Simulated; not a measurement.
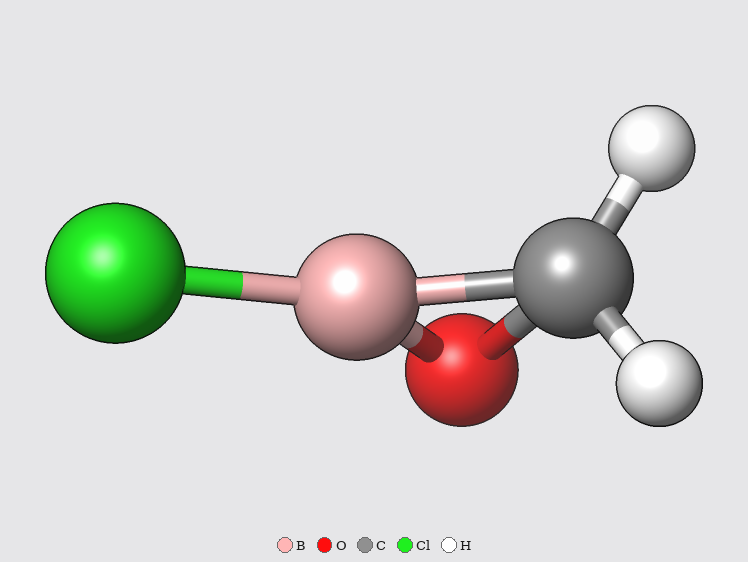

The geometry was computed by an optimisation with PBE0-D4/def2-TZVP. Method: RKS PBE0-D4/def2-TZVPP.

Predict the main results.

The species is CH2BClO.
- HOMO energy (Kohn–Sham orbital): −8.39 eV
- LUMO energy (Kohn–Sham orbital): −0.20 eV
- HOMO–LUMO gap: 8.19 eV

Time and hardware: the PBE0-D4/def2-TZVPP run behind this (6 atoms in its input) took 4.1 s on 4 threads of AMD EPYC. The host was shared with other jobs. The program was a development build.
